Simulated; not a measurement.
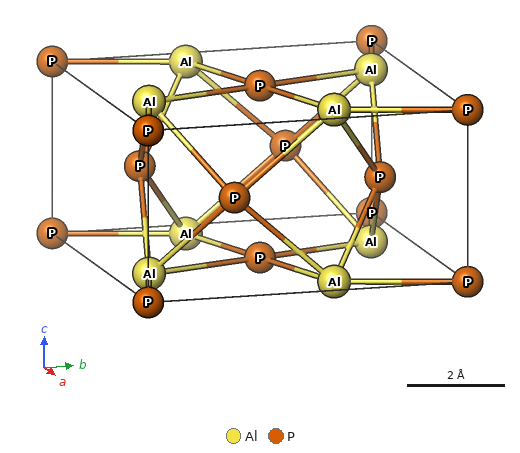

Figure 1. The structure as given in the input (ball-and-stick view of the cell of the calculation, seen slightly off an axis).

## Al2P3: single-point calculation

The run: single-point calculation of Al2P3 (P4/mbm, 10 atoms in the cell). Method and program: DFT PBE, scalar-relativistic, plane waves, PAW, no spin polarisation.

The structure was made by swapping elements on the sites of another compound; it need not be a known phase. It belongs to a series of runs on one base structure; here: Th3Ga2 type (P4/mbm, No. 127). Figures and captions count atoms from 1; the log counts them from 0 in places.

### Input file
```yaml
crystal:
  lattice:
    - [6.9213785422, 0.0, 0.0]
    - [0.0, 6.9213785422, 0.0]
    - [0.0, 0.0, 3.6544878703]
  atoms:
    - { symbol: Al, position: [0.3827, 0.8827, 0.0] }
    - { symbol: Al, position: [0.1173, 0.3827, 0.0] }
    - { symbol: Al, position: [0.6173, 0.1173, 0.0] }
    - { symbol: Al, position: [0.8827, 0.6173, 0.0] }
    - { symbol: P, position: [0.0, 0.0, 0.0] }
    - { symbol: P, position: [0.5, 0.5, 0.0] }
    - { symbol: P, position: [0.1768, 0.6768, 0.5] }
    - { symbol: P, position: [0.3232, 0.1768, 0.5] }
    - { symbol: P, position: [0.8232, 0.3232, 0.5] }
    - { symbol: P, position: [0.6768, 0.8232, 0.5] }
basis:
  ecutwfc: 420
kpoints:
  mp_grid: { grid: [4, 4, 6] }
hamiltonian:
  xc: pbe
scf:
  occupations: { method: gaussian, width: 0.1 }
  lower_state_search: "off"
output:
  forces: true
  stress: true
  eigenvalues: true
```

Launched with:
```bash
dft run input.yaml --threads 1 --pin off --max-ram 2560MiB --backend cpu --events-out ev --progress --plain --runs-dir out
```

### The program's output
```
Engine: dft, x86_64-unknown-linux-gnu
Pseudopotentials: kind: paw
Pseudopotential: Al, paw, valence charge 3, recommended cutoff 420 eV (normal), Al.paw
Pseudopotential: P, paw, valence charge 5, recommended cutoff 420 eV (normal), P.paw
Functional definition: PBE
  parameter kappa = 0.804
  parameter beta = 0.06672455060314922
  exchange = pbe_x(kappa = kappa, mu = beta*pi^2/3)
  correlation = pbe_c(beta = beta)
Crystal: 10 atoms, lattice volume = 175.070 Å³
Basis set: ecut = 420 eV, 3441 PW (Γ), exchange–correlation on 96×96×50 points (8 copies of the dense FFT grid, shifted against one another)
Bands: 31, of which v1, the nominal top of the filled ones, is band 21 counted from 1 (20 counted from 0)
Symmetry: 16 space group operations
Space group: P4/mbm (ITA 127), of the structure as read, at distance tolerance 5.6e-5 Å
k-points: 24 of 96
Non-local potential: Al, projectors of the file, l = 0: 2, l = 1: 2, l = 2: 1
Non-local potential: P, projectors of the file, l = 0: 2, l = 1: 2, l = 2: 2
PAW form: soft (Blöchl's): semilocal exchange-correlation on the pseudo side does not see the compensation charge
PAW one-centre angular grid: Al, 110 points (default); XC on 64 Gauss nodes
PAW one-centre angular grid: P, 110 points (default); XC on 64 Gauss nodes
Initial density: superposition of atomic densities (neutral atoms: chi_scale 0, normalization atom), corrected by the library's trained network
Initial wavefunctions: pseudopotential atomic-orbital guess
Functional: x = pbe(κ = 0.804, μ = 0.2195149727645171), c = pbe(β = 0.06672455060314922)
SCF iter   1: F=—  HF=-6680.245753 eV  |F-HF|=—  |Δ(HF+E_count)|=         —  Δρ=2.28e-3  dr2=1.27e-2  ethr=1.77e-3  ⟨swp⟩=9.4  Hψ=4481  notcnv=0
preconditioner: auto → Kerker (q_TF=auto, 2.151 Å⁻¹)  [metal: Δε(μ)=0.044 eV  Ē_g=7.369 eV  σ=0.100 eV  W_gap=0.23  n_scr=38 (ndim 8)  ℏωp=18.2 eV  f_vac=0.000  D(μ)=5.76/eV (n_scr^D=38)]
SCF iter   2: F=—  HF=-6680.246226 eV  |F-HF|=—  |Δ(HF+E_count)|=   4.73e-4  Δρ=1.32e-3  dr2=4.09e-3  ethr=3.01e-5  ⟨swp⟩=1.8  Hψ=1164  notcnv=0  defer=3
SCF iter   3: F=—  HF=-6680.246164 eV  |F-HF|=—  |Δ(HF+E_count)|=   6.19e-5  Δρ=1.92e-4  dr2=8.70e-5  ethr=9.73e-6  ⟨swp⟩=2.4  Hψ=1128  notcnv=0  defer=3
SCF iter   4: F=—  HF=-6680.246210 eV  |F-HF|=—  |Δ(HF+E_count)|=   4.63e-5  Δρ=8.70e-5  dr2=1.75e-5  ethr=2.07e-7  ⟨swp⟩=1.5  Hψ=827  notcnv=0  defer=3
SCF iter   5: F=—  HF=-6680.246209 eV  |F-HF|=—  |Δ(HF+E_count)|=   1.00e-6  Δρ=9.43e-6  dr2=1.93e-7  ethr=4.16e-8  ⟨swp⟩=2.7  Hψ=1157  notcnv=0  defer=3
SCF iter   6: F=-6680.246209 eV  HF=-6680.246209 eV  |F-HF|=6.08e-9  |Δ(HF+E_count)|=   5.39e-8  Δρ=2.21e-6  dr2=1.64e-8  ethr=2.38e-10  ⟨swp⟩=10.8  Hψ=3727  notcnv=0
SCF 1 converged in 6 iterations: F = -6680.246209 eV  dr2 = 1.64e-8
  greatest PAW one-centre occupation: 0.840 electrons in one spin orbital (limit 2), on the P atom at site 4 (counted from 0), in its partial waves of l = 0
```

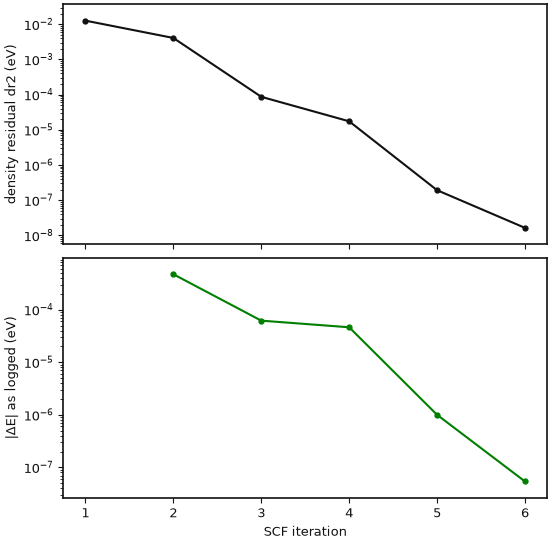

Figure 2. Convergence of the self-consistent field: density residual dr2 and size of the energy change against the SCF iteration. The residual falls at every step.

```
SCF converged after 6 iterations
Free energy (F): -6680.246209 eV
Harris-Foulkes:  -6680.246209 eV  (|F-HF|=6.08e-9)
Internal energy: -6680.217221 eV  (E = F + TS)
E sigma→0 (E₀):  -6680.231715 eV
Entropy (-TS):   -0.028988 eV (-2.899 meV/atom)
Fermi energy:    7.728982 eV
--- Per-component energies (eV) ---
  E_band       = 102.804927
  E_kinetic    = 493.216375
  E_local      = -218.173914  (includes V_loc(G=0)·N_el)
  E_nonlocal   = 242.083178
  E_hartree    = 57.103293
  E_xc         = -519.274566
  E_vxc        = -469.684488  (∫ρ·V_xc dr)
  E_paw        = -5284.061313  (= ΣΔE_a)
  E_vpaw       = -58.842816  (= ΣTr[D̂ρ^β])
  E_aug_tail   = 0.000011  (compensation charges beyond the density's cutoff)
  E_ewald      = -1451.110285
  E_smearing   = -0.028988  (= −TS)
  E_closure    = -0.000000  (closes the sum)
  Σ components = -6680.246209   (vs F -6680.246209, Δ=0.00e0)
--- Forces (eV/Å), atoms counted from 1 ---
  atom   1  Al    -2.23346749    -2.23346749     0.00000000
  atom   2  Al     2.23346749    -2.23346749     0.00000000
  atom   3  Al     2.23346749     2.23346749     0.00000000
  atom   4  Al    -2.23346749     2.23346749     0.00000000
  atom   5  P     -0.00000000     0.00000000     0.00000000
  atom   6  P     -0.00000000    -0.00000000     0.00000000
  atom   7  P      0.10037605     0.10037605     0.00000000
  atom   8  P     -0.10037605     0.10037605     0.00000000
  atom   9  P     -0.10037605    -0.10037605     0.00000000
  atom  10  P      0.10037605    -0.10037605     0.00000000
  max |Σ_I F_I| component: 8.47e-16 eV/Å
--- Stress (GPa, compression-positive) ---
       -3.546162       0.000000       0.000000
        0.000000      -3.546162       0.000000
        0.000000       0.000000     -10.571667
  P = ⅓ Tr σ = -5.8880 GPa (-58.880 kbar)
--- Band table (eV; the first three rows and the last of 24) ---
  k-point 0: bands = ["-5.5152", "-3.0922", "-3.0922", "-3.0258", "-2.9867", "-1.0673", "0.5165", "1.6551", "1.6551", "3.7908", "4.8030", "5.5875", "5.5875", "6.5931", "6.8333", "6.8797", "6.8797", "6.9681", "7.0384", "7.0384", "7.5995", "7.6067", "8.3705", "8.9592", "8.9592", "9.1268", "10.5798", "10.7010", "10.8743", "11.2191", "11.2191"]
  k-point 1: bands = ["-5.2449", "-2.8637", "-2.8637", "-2.8104", "-2.7938", "-1.1344", "0.7515", "1.9144", "1.9144", "2.5184", "4.3536", "4.3536", "4.8607", "5.1479", "5.1794", "6.3466", "6.3466", "7.1793", "7.5484", "8.0660", "8.1490", "8.1490", "8.2647", "8.2647", "8.5081", "9.3799", "10.1607", "10.6077", "10.6077", "10.8667", "11.5382"]
  k-point 2: bands = ["-4.4539", "-2.3874", "-2.2655", "-2.2655", "-2.1853", "-1.8244", "1.2760", "1.5746", "2.1679", "2.1679", "2.9135", "2.9930", "2.9930", "3.4762", "5.1122", "5.7965", "5.7965", "5.8439", "6.8034", "7.4829", "7.4829", "7.7230", "8.6057", "8.6057", "9.4790", "9.5045", "10.6930", "10.6930", "10.9773", "11.0699", "11.3044"]
  k-point 23: bands = ["-2.5976", "-2.5976", "-2.4966", "-2.4966", "-2.0214", "-2.0214", "-0.1135", "-0.1135", "3.7319", "3.7319", "3.8436", "3.8436", "4.0784", "4.0784", "4.8665", "4.8665", "5.0758", "5.0758", "6.0392", "6.0392", "6.2067", "6.2067", "6.8578", "6.8578", "8.7924", "8.7924", "9.4768", "9.4768", "11.8653", "11.8653", "12.6002"]
```

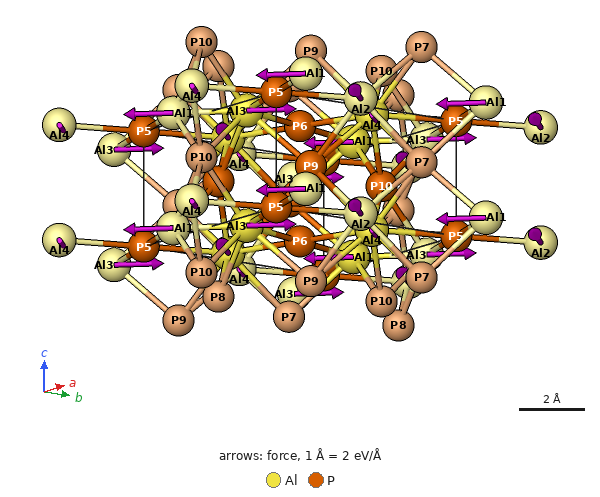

Figure 3. Forces on the atoms as pink arrows (ball-and-stick view of the cell of the calculation, seen at an oblique angle; neighbours outside the cell are drawn fainter; atoms are numbered from 1 in the order of the input); the smallest are left out. The largest act on all 4 Al atoms (3.16 eV/Å). The geometry is not a stationary point of this energy.

### Key numbers

| quantity | value |
| --- | --- |
| outcome | converged |
| space group (tolerance 0.01 Å) | P4/mbm (127) |
| electrons treated | 42 |
| free energy | −6680.2462 eV |
| Fermi energy | 7.729 eV |
| gap on the k-point mesh | none (metallic) |
| pressure | −5.89 GPa |
| largest force (length of the vector) | 3.159 eV/Å |
| hardware | 1 thread of Intel Xeon (Granite Rapids), 192 GiB of memory available, shared host |
| wall time | 4.2 s |
| peak memory | 0.44 GiB |
